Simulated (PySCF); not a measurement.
```xyz
8
charge 0, multiplicity 1
C     0.3356    0.6293   -0.3287
C     0.2091   -0.6846    0.3375
N    -0.8284   -0.2079   -0.5598
H     0.2360    1.5289    0.2899
H     1.0069    0.7486   -1.1861
H     0.7865   -1.5431   -0.0226
H     0.0205   -0.6938    1.4177
H    -1.6279    0.1370   -0.0316
```

Work out the structure from the coordinates.

Formula C₂H₅N. Its SMILES string is `C1CN1`. Independent rings (smallest set): 1 of 3 members. Among its groups: secondary amine. The point group is Cs. Coordination, clear cases only: 1 N trigonal pyramidal.

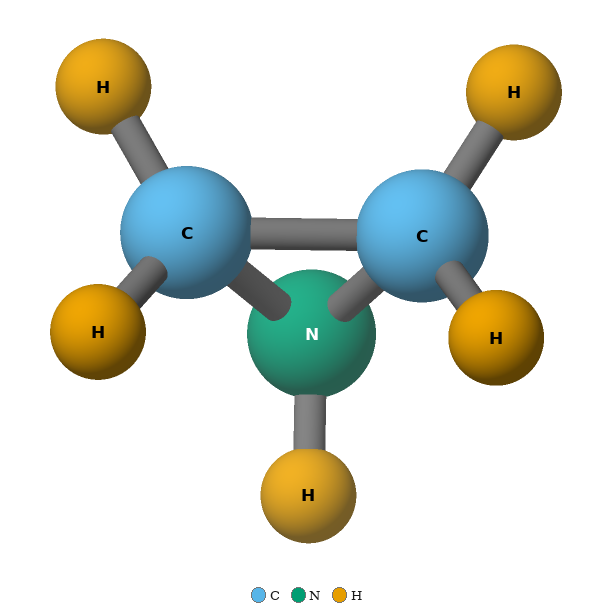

(Drawn from a calculation with PySCF.)

Timing: the TDDFT PBE0/def2-SVPD run behind this (8 atoms in its input) needed 6.9 s of wall time on one thread of Arm Neoverse V1, with a peak memory of 0.44 GiB. The host was shared with other jobs, which can slow a run.
